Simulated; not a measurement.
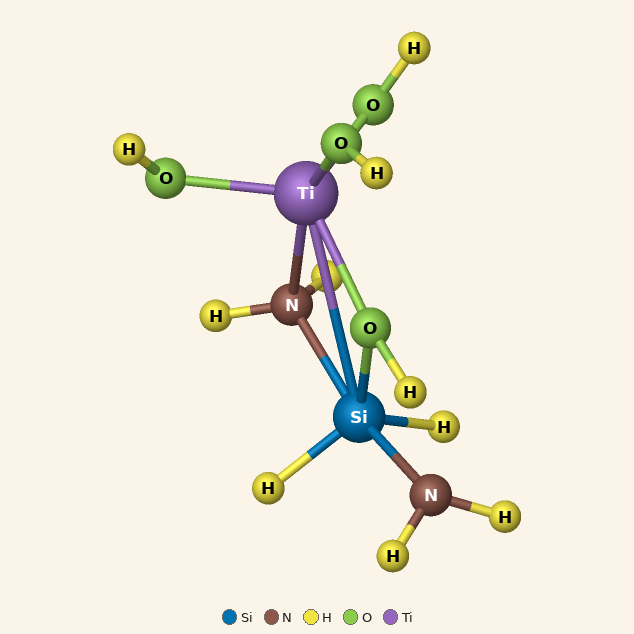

The species is neutral and a spin singlet. Sticks follow a distance rule. Harmonic vibrations computed with RKS PBE0-D4/def2-TZVP at a stationary point of the same level.

> Minimum or transition state?

A first-order saddle point: one imaginary frequency, 977i cm⁻¹.

> List the wavenumbers.

48 modes: 977i, 39, 73, 124, 161, 193, 197, 207, 220, 262, 270, 292, 329, 348, 352, 390, 469, 509, 516, 546, 565, 586, 631, 683, 693, 700, 725, 748, 773, 813, 854, 879, 896, 1041, 1042, 1269, 1573, 1576, 2045, 2171, 2190, 3530, 3554, 3617, 3649, 3906, 3909, 3941 cm⁻¹.

The PBE0-D4/def2-TZVP vibrational analysis behind this needed 4.2 min of wall time on one NVIDIA H100 GPU, with 5 threads of AMD EPYC 7R13. Shared host and GPU; development build.
